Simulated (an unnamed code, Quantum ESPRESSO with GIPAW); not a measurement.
# Telling kinds of oxygen apart in CaLa₂Al₄Si₃O₁₆ glass

Lanthanum aluminosilicate glass of composition CaLa₂Al₄Si₃O₁₆, as a cell of 26 atoms that classical molecular dynamics quenched from the melt and PBE relaxed. Before the relaxation three divalent ions were replaced by two La. Each point is one O atom, with its shielding from a GIPAW calculation (PBE, Quantum ESPRESSO) and its coupling from the field gradient by the unnamed code.

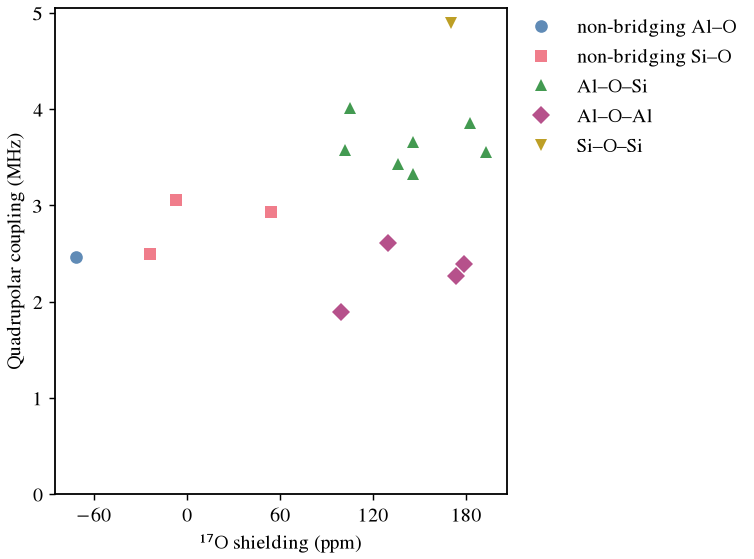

Oxygens bound to one Si and not bridging average 8.1 ppm and oxygens in Al–O–Al bridges 145.5 ppm. The two don't overlap on this axis. Computed so, ¹⁷O couplings come out about 10 to 20 % above those measured in silica. Real glasses cool far more slowly; the model shows how kinds of atom differ, and its counts of them shouldn't be taken over.

Measured cost of this study's runs, whether or not they are used above (PBE, CaLa2Al4Si3O16, 26 atoms, k-mesh 2×2×2), on shared hosts:

| program | run | cutoff | hardware | wall time |
| --- | --- | --- | --- | --- |
| unnamed code | cell relaxation | 420 eV | 4 threads of Arm Neoverse V2 | 2 min |
| unnamed code | SCF and fields at the nuclei | 420 eV | 4 threads of Arm Neoverse V2 | 9.4 s |

Each time is that of one step. Some steps read the files of earlier runs, which need not all be listed here.

[This study's Quantum ESPRESSO runs used a patched development version (8.0dev).]
